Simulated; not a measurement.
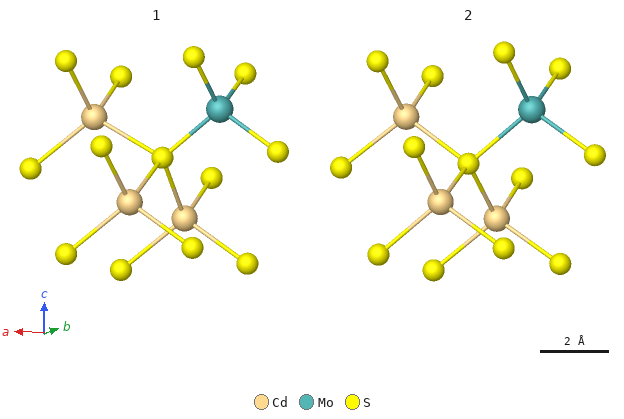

Two geometries of a defect cell of composition Cd31MoS32, drawn at one scale. One is the start of a relaxation, the other its converged end. The picture is a ball-and-stick view of the atoms within 4.2 Å of the atom that moves most (axes of the cell of the calculation (origin shifted)), seen from a free direction.

All numbers below come from DFT, PBEsol, PAW, plane waves. (plane-wave cutoff 420 eV; k-point mesh 1 × 1 × 1; mesh shifted by (0.25, 0.25, 0.25); collinear spin; atoms relaxed in a fixed cell; force threshold 0.03 eV/Å; at most 80 steps)

Q: Which of the two is the end point?

A: Structure 1 is the relaxed one. The atoms of the start lie slightly off their symmetric places, so part of the fall in energy undoes that. The largest move is that of an S atom, 0.26 Å roughly along [−1 1 1]. By element the largest moves are S 0.26 Å, Cd 0.09 Å, Mo 0.04 Å. The cell doesn't change. Near-neighbour distances that change, for instance: Mo–S 2.558 → 2.320 Å, Mo–S 2.531 → 2.318 Å, Cd–S 2.473 → 2.584 Å, Cd–S 2.505 → 2.593 Å. Among the angles between lasting bonds that change: Cd–S–Cd 111.7° → 104.8°, Cd–S–Mo 106.9° → 113.2°, Cd–S–Mo 109.2° → 115.1°. After 5 geometry steps the energy has fallen by 1.019 eV per cell of the calculation. The largest force component goes from 1.1 to 0.0053 eV/Å.

Cost: the PBEsol relaxation behind this (64 atoms in its input) took 12 s on one NVIDIA GB200 GPU, with 8 threads of Arm Neoverse V2. Launch command: `dft run in.yaml --threads 8 --pin off --max-ram 118750MiB --runs-dir r --events-out ev --progress --plain --backend cuda --devices 0, --max-vram 170GiB`. The host was shared, so the time is rough. The program was a development build.
